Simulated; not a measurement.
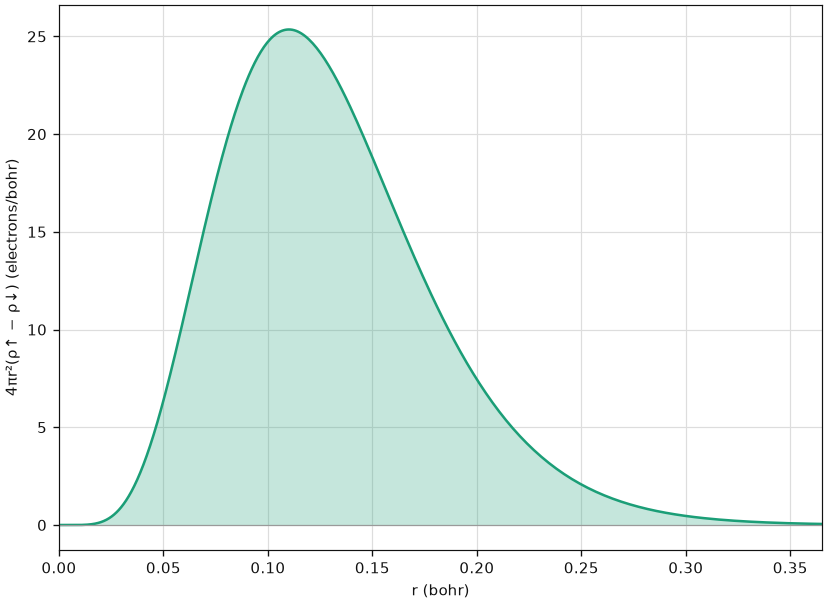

The Pu⁶⁹⁺ ion; electrons: [Ar] 3d7 (high spin). All numbers are computed, not measured: non-relativistic Kohn-Sham, r2SCAN, spin-polarised, spherical densities, point nucleus (the in-house radial solver).

```
Z 94
configuration [Ar] 3d7
relativity non-relativistic
functional r2scan,r2scan
spin polarised
nucleus point
```

Launched within a batch that task.json describes:
```bash
python run_ks.py task.json out
```

The plot shows the radial spin density.

**Describe it and give its main numbers.**

The curve integrates to 3 unpaired electrons, held by 3d (+3). Its largest value, 25.4 electrons/bohr, lies near r = 0.11 bohr. Regions of the opposite sign are negligible. At the nucleus the spin density is −15.9 bohr⁻³.

Timing: the run behind this took 0.07 s (wall time) on one thread of Arm Neoverse V2. The host was shared with other jobs.
